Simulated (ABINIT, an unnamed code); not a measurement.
## ZnCdTeSe (zincblende [001] superlattice) (Pmm2): one start, several treatments of the self-energy

Aim: compare treatments of exchange, screening and correlation for the gap of ZnCdTeSe (zincblende [001] superlattice) (Pmm2).

Calculated with ABINIT 10.8.3; LDA and many-body steps on it, plane waves.

The structure was built from a prototype and need not be the compound's stable phase.

## 1. The structure

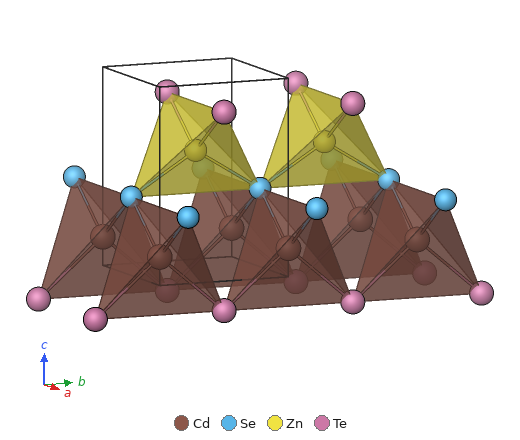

The cell as given, slightly off an axis (cadmium brown, selenium blue, zinc yellow, tellurium pink). 1×2×1 cells are drawn. Some periodic images of atoms are drawn too.

Structure file:

```cif
data_structure
_symmetry_space_group_name_H-M 'Pmm2'
_symmetry_Int_Tables_number 25
_cell_length_a 4.2068
_cell_length_b 4.2554
_cell_length_c 6.0178
_cell_angle_alpha 90.000
_cell_angle_beta 90.000
_cell_angle_gamma 90.000
_cell_volume 107.73
loop_
_atom_site_label
_atom_site_type_symbol
_atom_site_symmetry_multiplicity
_atom_site_Wyckoff_symbol
_atom_site_fract_x
_atom_site_fract_y
_atom_site_fract_z
_atom_site_occupancy
Cd1 Cd 1 a 0.00000 0.00000 0.85610 1
Se1 Se 1 b 0.00000 0.50000 0.60523 1
Zn1 Zn 1 d 0.50000 0.50000 0.39187 1
Te1 Te 1 c 0.50000 0.00000 0.14845 1
```

The structure was relaxed with LDA. The structure type comes from a generator and need not be one that this composition takes. The runs that relaxed it are not among those shown. Spin-orbit coupling is left out unless a step names it.

## 2. Empty states on the mesh, 4×4×2 mesh, 294 bands

This step: ABINIT 10.8.3; DFT, LDA, plane waves, norm-conserving pseudopotentials.

The sums over transitions need many empty states on a uniform mesh; this step solves for them.

File run.abi:

```
acell 3*1.0 Angstrom
rprim 
  4.255382961394 0.000000000000 0.000000000000
  0.000000000000 4.206841292762 0.000000000000
  0.000000000000 0.000000000000 6.017789076836
ntypat 4
znucl 48 34 30 52
natom 4
typat 1 2 3 4
xred 
  0.000000000000 0.000000000000 0.143895198436
  0.500000000000 0.000000000000 0.394773256950
  0.500000000000 0.500000000000 0.608127872550
  0.000000000000 0.500000000000 0.851553511565
pp_dirpath "pseudos"
pseudos "Cd.upf, Se.upf, Zn.upf, Te.upf"
ecut 48
ngkpt 4 4 2
nshiftk 1
shiftk 0 0 0
kptopt 1
chksymbreak 0
iscf -2
irdden 1
istwfk *1
nband 294
nbdbuf 26
tolwfr 1e-09
nstep 60
prtvol 0
indata_prefix "in"
outdata_prefix "out"
tmpdata_prefix "tmp"
```

The run is started by

```bash
OMP_NUM_THREADS=1 mpirun -n 4 abinit run.abi > log
```

Numbers of over 12 decimals in the logs are rounded to 6 here.

Log:

```text
.Version 10.8.3 of ABINIT. v10.8.2 released Aug 2026.

 Symmetries : space group Pm m 2 (# 25); Bravais oP (primitive ortho.)
[... echo of the input left out ...]
== DATASET  1 ==================================================================
-   mpi_nproc: 4, omp_nthreads: 1 (-1 if OMP is not activated)

--- !DatasetInfo
iteration_state: {dtset: 1, }
dimensions: {natom: 4, nkpt: 18, mband: 294, nsppol: 1, nspinor: 1, nspden: 1, mpw: 11595, }
cutoff_energies: {ecut:  48.0, pawecutdg:  -1.0, }
[...]
3.41389    3.42957    3.43729    3.45483    3.45871    3.46152    3.47738    3.52047
   3.52873    3.53366    3.54232    3.55245    3.57472    3.57854    3.58252    3.60804
   3.60907    3.61724    3.61992    3.62745    3.66028    3.67444
 prteigrs : prtvol=0 or 1, do not print more k-points.

== END DATASET(S) ==============================================================
================================================================================

 -outvars: echo values of variables after computation  --------
            nband         294
             nkpt          18
          spgroup          25
 [... the other variables as echoed above ...]

 Calculation completed.
```

Wall time 21 min (4 MPI ranks of Arm Neoverse V1, shared host); peak memory 1.3 GiB.

This step gave:

```
gap                                                           : 0.4669 eV
k of the valence top                                          : 0, 0, 0
k of the conduction bottom                                    : 0, 0, 0
least direct gap                                              : 0.4669 eV
k points computed                                             : 18
lowest point of the top converged band, above the valence top : 85.7009 eV
```

On this mesh the gap is 0.467 eV.

The density comes from a self-consistent run that is not shown.

## 3. Screening, 4×4×2 mesh, 135 bands, screening to 176.9 eV

The RPA dielectric matrix is built and inverted for each q.

This step: RPA screening on LDA, plane waves, norm-conserving pseudopotentials.

run.abi: that of step 2 with these lines changed.

```diff
@@ -22,10 +22,11 @@
 chksymbreak 0
-iscf -2
-irdden 1
 istwfk *1
-nband 294
-nbdbuf 26
-tolwfr 1e-09
-nstep 60
-prtvol 0
+occopt 1
+irdwfk 1
+optdriver 3
+nband 135
+ecuteps 6.5
+inclvkb 2
+awtr 1
+symchi 1
 indata_prefix "in"
```

Log:

```text
.Version 10.8.3 of ABINIT. v10.8.2 released Aug 2026.

 Symmetries : space group Pm m 2 (# 25); Bravais oP (primitive ortho.)
[... echo of the input left out ...]
== DATASET  1 ==================================================================
-   mpi_nproc: 4, omp_nthreads: 1 (-1 if OMP is not activated)

--- !DatasetInfo
iteration_state: {dtset: 1, }
dimensions: {natom: 4, nkpt: 18, mband: 135, nsppol: 1, nspinor: 1, nspden: 1, mpw: 11595, }
cutoff_energies: {ecut:  48.0, pawecutdg:  -1.0, }
electrons: {nelect:   8.80000000E+01, charge:   0.00000000E+00, occopt:   1.00000000E+00, tsmear:   1.00000000E-02, }

 SCREENING: Calculation of the susceptibility and dielectric matrices

 Based on a program developped by R.W. Godby, V. Olevano, G. Onida, and L. Reining.
 Incorporated in ABINIT by V. Olevano, G.-M. Rignanese, and M. Torrent.
.Using double precision arithmetic ; gwpc =  8

[... cell and pseudopotentials left out ...]
--------------------------------------------------------------------------------

 ==== K-mesh for the wavefunctions ====
 Number of points in the irreducible wedge :    18
[... list of points left out ...]
 Together with  4 symmetry operations and time-reversal symmetry
 yields    32 points in the full Brillouin Zone.

 ==== Q-mesh for the screening function ====
 Number of points in the irreducible wedge :    18
[... list of points left out ...]
 Together with  4 symmetry operations and time-reversal symmetry
 yields    32 points in the full Brillouin Zone.

 setmesh: FFT mesh size selected  =    36x   36x   50
          total number of points  =        64800

 vcoul_init : cutoff-mode = AUXILIARY_FUNCTION
 q-points for optical limit:   1
     1)      0.000010    0.000020    0.000030

- screening: taking advantage of time-reversal symmetry
- Maximum band index for partially occupied states nbvw = 44
- Remaining bands to be divided among processors   nbcw = 91
- Number of bands treated by each node ~22

 Number of electrons calculated from density =   88.0000; Expected =   88.0000
 average of density, n =  0.121047
 r_s =    1.2541
 omega_plasma =   33.5608 [eV]

 calculating chi0 at frequencies [eV] :
  1    0.000000E+00    0.000000E+00
  2    0.000000E+00    3.356084E+01

--------------------------------------------------------------------------------
  q-point number  1        q = ( 0.000000, 0.000000, 0.000000) [r.l.u.]
--------------------------------------------------------------------------------
[... chi0 elements left out ...]
 For q-point:  0.000010 0.000020 0.000030
  dielectric constant =  46.8289
  dielectric constant without local fields =  48.7251

  Average fulfillment of the sum rule on Im[epsilon] for q-point    1 :     32.23  [%]
[... wings left out ...]
  q-point number  2        q = ( 0.250000, 0.000000, 0.000000) [r.l.u.]
--------------------------------------------------------------------------------
[... chi0 elements left out ...]
  Average fulfillment of the sum rule on Im[epsilon] for q-point    2 :     38.36  [%]

 [... 16 further q-points ...]
```

Run time: 15 min. Hardware: 4 MPI ranks; peak memory 6.1 GiB; 59 min of CPU time.

This step gave:

* ε∞ with local fields, on this mesh, along the program's q direction: 46.83
* the same without local fields: 48.73
* plasma frequency: 33.56 eV
* plane waves in the screening matrix: 585

Local fields lower ε∞ by 4 %. On a Γ-centred mesh this coarse the value itself is usually too large, while a short band sum pulls it down.

## 4. G0W0, Godby-Needs plasmon pole

The self-energy is evaluated for the states that the input lists, and the levels follow from it, in one-shot runs by the linearised quasiparticle equation.

This step: G0W0 on LDA, plane waves, norm-conserving pseudopotentials.

run.abi: that of step 3 with these lines changed.

```diff
@@ -25,8 +25,15 @@
 irdwfk 1
-optdriver 3
+optdriver 4
 nband 135
+gwcalctyp 0
+ecutsigx 48
+symsigma 1
+nkptgw 1
+kptgw 
+  0.0000000000 0.0000000000 0.0000000000
+bdgw 
+  43 46
 ecuteps 6.5
-inclvkb 2
-awtr 1
-symchi 1
+irdscr 1
+ppmodel 1
 indata_prefix "in"
```

Log:

```text
.Version 10.8.3 of ABINIT. v10.8.2 released Aug 2026.

 Symmetries : space group Pm m 2 (# 25); Bravais oP (primitive ortho.)
[... echo of the input left out ...]
== DATASET  1 ==================================================================
-   mpi_nproc: 4, omp_nthreads: 1 (-1 if OMP is not activated)

--- !DatasetInfo
iteration_state: {dtset: 1, }
dimensions: {natom: 4, nkpt: 18, mband: 135, nsppol: 1, nspinor: 1, nspden: 1, mpw: 11595, }
cutoff_energies: {ecut:  48.0, pawecutdg:  -1.0, }
electrons: {nelect:   8.80000000E+01, charge:   0.00000000E+00, occopt:   1.00000000E+00, tsmear:   1.00000000E-02, }

 SIGMA: Calculation of the GW corrections

 Based on a program developped by R.W. Godby, V. Olevano, G. Onida, and L. Reining.
 Incorporated in ABINIT by V. Olevano, G.-M. Rignanese, and M. Torrent.
.Using double precision arithmetic ; gwpc =  8

[... cell and pseudopotentials left out ...]
--------------------------------------------------------------------------------

 ==== K-mesh for the wavefunctions ====
 Number of points in the irreducible wedge :    18
[... list of points left out ...]
 Together with  4 symmetry operations and time-reversal symmetry
 yields    32 points in the full Brillouin Zone.

 ==== Q-mesh for screening function ====
 Number of points in the irreducible wedge :    18
[... list of points left out ...]
 Together with  4 symmetry operations and time-reversal symmetry
 yields    32 points in the full Brillouin Zone.

 vcoul_init : cutoff-mode = AUXILIARY_FUNCTION
 q-points for optical limit:   1
     1)      0.000010    0.000020    0.000030
 setmesh: FFT mesh size selected  =    54x   50x   72
          total number of points  =       194400

 Number of electrons calculated from density =   88.0000; Expected =   88.0000
 average of density, n =  0.121047
 r_s =    1.2541
 omega_plasma =   33.5608 [eV]

 === KS Band Gaps ===
  >>>> For spin  1
   Minimum direct gap =   0.4671 [eV], located at k-point      :   0.0000  0.0000  0.0000
   Fundamental gap    =   0.4671 [eV], Top of valence bands at :   0.0000  0.0000  0.0000
                                       Bottom of conduction at :   0.0000  0.0000  0.0000
 SIGMA fundamental parameters:
 PLASMON POLE MODEL  1
 number of plane-waves for SigmaX                11551
 number of plane-waves for SigmaC and W            585
 number of plane-waves for wavefunctions         11551
 number of bands                                   135
 number of independent spin polarizations            1
 number of spinorial components                      1
 number of k-points in IBZ                          18
 number of q-points in IBZ                          18
 number of symmetry operations                       4
 number of k-points in BZ                           32
 number of q-points in BZ                           32
 number of frequencies for dSigma/dE                 9
 frequency step for dSigma/dE [eV]                0.25
 number of omega for Sigma on real axis              0
 max omega for Sigma on real axis  [eV]           0.00
 zcut for avoiding poles [eV]                     0.10

 EPSILON^-1 parameters (SCR file):
 dimension of the eps^-1 matrix on file            585
 dimension of the eps^-1 matrix used               585
 number of plane-waves for wavefunctions         11551
 number of bands                                   135
 number of q-points in IBZ                          18
 number of frequencies                               2
 number of real frequencies                          1
 number of imag frequencies                          1

 matrix elements of self-energy operator (all in [eV])

 Perturbative Calculation

--- !SelfEnergy_ee
iteration_state: {dtset: 1, }
kpoint     : [   0.000,    0.000,    0.000, ]
spin       : 1
KS_gap     :    0.467
QP_gap     :    1.289
Delta_QP_KS:    0.822
data: !SigmaeeData |
     Band     E0 <VxcDFT>   SigX SigC(E0)      Z dSigC/dE  Sig(E)    E-E0       E
       43   5.043 -16.021 -17.909   1.986   0.799  -0.252 -15.943   0.078   5.121
       44   5.219 -15.538 -17.355   1.890   0.799  -0.251 -15.480   0.058   5.276
       45   5.686 -13.075  -8.859  -3.132   0.812  -0.232 -12.195   0.880   6.566
       46   7.668 -11.132  -6.979  -3.444   0.814  -0.228 -10.555   0.577   8.245

== END DATASET(S) ==============================================================
================================================================================

 -outvars: echo values of variables after computation  --------
           etotal      0.0000000000E+00
            nband         135
             nkpt          18
          spgroup          25
 [... the other variables as echoed above ...]

 Calculation completed.
```

Run time: 48 s. Hardware: 4 MPI ranks; peak memory 4.5 GiB.

This step gave:

```
G0W0 gap on the points computed              : 1.29 eV
starting gap on the mesh                     : 0.4669 eV
k of the valence top                         : 0, 0, 0
k of the conduction bottom                   : 0, 0, 0
Z at the valence top                         : 0.799
Z at the conduction bottom                   : 0.812
least direct G0W0 gap on the computed points : 1.29 eV
```

The gap on the mesh goes from 0.47 eV to 1.29 eV, a correction of +0.82 eV.

## 5. G0W0, von der Linden-Horsch plasmon pole

run.abi: that of step 4 with these lines changed.

```diff
@@ -37,3 +37,3 @@
 irdscr 1
-ppmodel 1
+ppmodel 3
 indata_prefix "in"
```

Log:

```text
.Version 10.8.3 of ABINIT. v10.8.2 released Aug 2026.

 Symmetries : space group Pm m 2 (# 25); Bravais oP (primitive ortho.)
[... echo of the input left out ...]
== DATASET  1 ==================================================================
-   mpi_nproc: 4, omp_nthreads: 1 (-1 if OMP is not activated)

--- !DatasetInfo
iteration_state: {dtset: 1, }
dimensions: {natom: 4, nkpt: 18, mband: 135, nsppol: 1, nspinor: 1, nspden: 1, mpw: 11595, }
cutoff_energies: {ecut:  48.0, pawecutdg:  -1.0, }
electrons: {nelect:   8.80000000E+01, charge:   0.00000000E+00, occopt:   1.00000000E+00, tsmear:   1.00000000E-02, }

 SIGMA: Calculation of the GW corrections

 Based on a program developped by R.W. Godby, V. Olevano, G. Onida, and L. Reining.
 Incorporated in ABINIT by V. Olevano, G.-M. Rignanese, and M. Torrent.
.Using double precision arithmetic ; gwpc =  8

[... cell and pseudopotentials left out ...]
--------------------------------------------------------------------------------

 ==== K-mesh for the wavefunctions ====
 Number of points in the irreducible wedge :    18
[... list of points left out ...]
 Together with  4 symmetry operations and time-reversal symmetry
 yields    32 points in the full Brillouin Zone.

 ==== Q-mesh for screening function ====
 Number of points in the irreducible wedge :    18
[... list of points left out ...]
 Together with  4 symmetry operations and time-reversal symmetry
 yields    32 points in the full Brillouin Zone.

 vcoul_init : cutoff-mode = AUXILIARY_FUNCTION
 q-points for optical limit:   1
     1)      0.000010    0.000020    0.000030
 setmesh: FFT mesh size selected  =    54x   50x   72
          total number of points  =       194400

 Number of electrons calculated from density =   88.0000; Expected =   88.0000
[...]
number of k-points in IBZ                          18
 number of q-points in IBZ                          18
 number of symmetry operations                       4
 number of k-points in BZ                           32
 number of q-points in BZ                           32
 number of frequencies for dSigma/dE                 9
 frequency step for dSigma/dE [eV]                0.25
 number of omega for Sigma on real axis              0
 max omega for Sigma on real axis  [eV]           0.00
 zcut for avoiding poles [eV]                     0.10

 EPSILON^-1 parameters (SCR file):
 dimension of the eps^-1 matrix on file            585
 dimension of the eps^-1 matrix used               585
 number of plane-waves for wavefunctions         11551
 number of bands                                   135
 number of q-points in IBZ                          18
 number of frequencies                               2
 number of real frequencies                          1
 number of imag frequencies                          1

 matrix elements of self-energy operator (all in [eV])

 Perturbative Calculation

--- !SelfEnergy_ee
iteration_state: {dtset: 1, }
kpoint     : [   0.000,    0.000,    0.000, ]
spin       : 1
KS_gap     :    0.467
QP_gap     :    1.285
Delta_QP_KS:    0.818
data: !SigmaeeData |
     Band     E0 <VxcDFT>   SigX SigC(E0)      Z dSigC/dE  Sig(E)    E-E0       E
       43   5.043 -16.021 -17.909   1.624   0.881  -0.135 -16.254  -0.233   4.809
       44   5.219 -15.538 -17.355   1.513   0.883  -0.133 -15.807  -0.269   4.950
       45   5.686 -13.075  -8.859  -3.601   0.892  -0.121 -12.526   0.549   6.235
       46   7.668 -11.132  -6.979  -3.866   0.897  -0.115 -10.875   0.257   7.925

== END DATASET(S) ==============================================================
================================================================================

 -outvars: echo values of variables after computation  --------
           etotal      0.0000000000E+00
            nband         135
             nkpt          18
          spgroup          25
 [... the other variables as echoed above ...]

 Calculation completed.
```

Elapsed: 42 s, on 4 MPI ranks; peak memory 4.1 GiB.

This step gave:

| Item | Value |
| --- | --- |
| G0W0 gap on the points computed | 1.285 eV |
| starting gap on the mesh | 0.4669 eV |
| k of the valence top | 0, 0, 0 |
| k of the conduction bottom | 0, 0, 0 |
| Z at the valence top | 0.883 |
| Z at the conduction bottom | 0.892 |
| least direct G0W0 gap on the computed points | 1.285 eV |

Against G0W0 in ABINIT (4×4×2 mesh, 135 bands, screening to 176.9 eV, Godby-Needs plasmon pole), the gap moves by −0.005 eV.

(Continued in part 2 of 2.)

[Paths, hosts, dates, memory and timing lines, banners, echoed tables and standing remarks are left out of the program output.]

[Logs are printed without paths, hosts, clocks, repeated set-up lines and the standing remarks that a program may print on its own settings, such as how far it seeks lower states.]

[Runs of the session that timed out or met a known fault of the program may be left out.]

[Hosts, paths, dates, database ids (printed as entryN), source tags and the programs' standing remarks are cut or masked in the printed files.]

[G0W0 gaps are taken among the corrected bands and points alone; a level outside them can change the order at an edge.]

[Where the unnamed code stands beside ABINIT at settings called matched, ABINIT's density can come from a denser mesh and the files from another edition; pairs whose starting gaps differed by over 0.03 eV were left out, so agreement reads better than it is.]
